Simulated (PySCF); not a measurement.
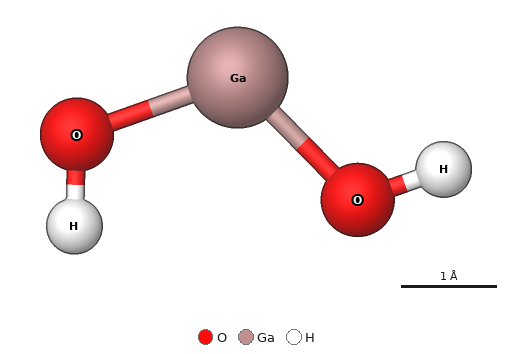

Figure 1. The structure as given in the input (ball-and-stick view, seen on its broad side). Sticks mark near contacts.

## GaH2O2 (charge −1): single-point calculation

System: GaH2O2, charge −1.
Method: RPA (PBE)/def2-SVPD, RKS (PySCF 2.14.0).

The geometry is that of the parent species in another charge or spin state. The geometry comes from this level: PBE0-D4/def2-TZVP.

Input (calc.py)
```python
from pyscf import gto, dft
from pyscf.gw.rpa import RPA

mol = gto.M(
    atom='geometry.xyz',
    basis='def2-svpd',
    charge=-1,
    max_memory=1860,
    verbose=3,
)

mf = dft.RKS(mol, xc='pbe')
mf.conv_tol = 1e-10
mf.grids.level = 5
mf.kernel()
if not mf.converged:
    mf = mf.newton().run(mf.mo_coeff, mf.mo_occ)

rpa = RPA(mf, frozen=11)
rpa.kernel()
e_exx = mf.to_hf().energy_tot(mf.make_rdm1())
etot = e_exx + rpa.e_corr
print(f'total energy: {etot:.8f} hartree')
```

File geometry.xyz
```
5
GaH2O2
O     -0.370600     0.021600    -1.274400
Ga    -0.311700    -0.753800     0.353600
O      0.618200     0.154900     1.591100
H     -0.867400    -0.464600    -1.936500
H      0.981500     0.968200     1.224700
```

Run on 1 thread of Intel Xeon @ 2.70GHz, 189 GiB of memory available, shared host.

Launched with:
```bash
OMP_NUM_THREADS=1 python calc.py
```

The program's output
```
converged SCF energy = -2075.79508057986
E(RPA) = -2076.31595798836  E_corr = -0.922135764719572  E_hf = -2075.39382222364
total energy: -2074.71149758 hartree
```

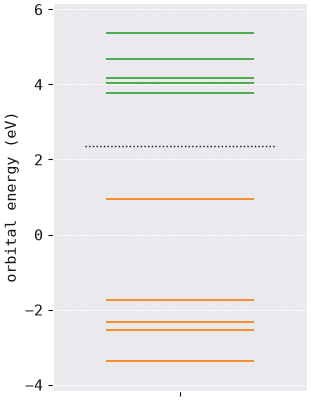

Figure 2. Orbital energies near the frontier (SCF reference); the dotted line parts filled from empty levels, and levels within 0.02 eV of each other stand side by side. Highest filled 0.96 eV, lowest empty 3.78 eV, 2.82 eV apart.

Summary

| quantity | value |
| --- | --- |
| outcome | converged |
| total energy | −2074.711498 hartree |
| SCF energy | −2075.795081 hartree |
| correlation energy | −0.922136 hartree |
| basis functions | 100 |
| HOMO of the SCF reference | 0.96 eV |
| LUMO of the SCF reference | 3.78 eV |
| wall time | 17 s |
| peak memory | 0.51 GiB |

Remarks

The record of the run, not the program, notes: dipole of an ion depends on the origin.
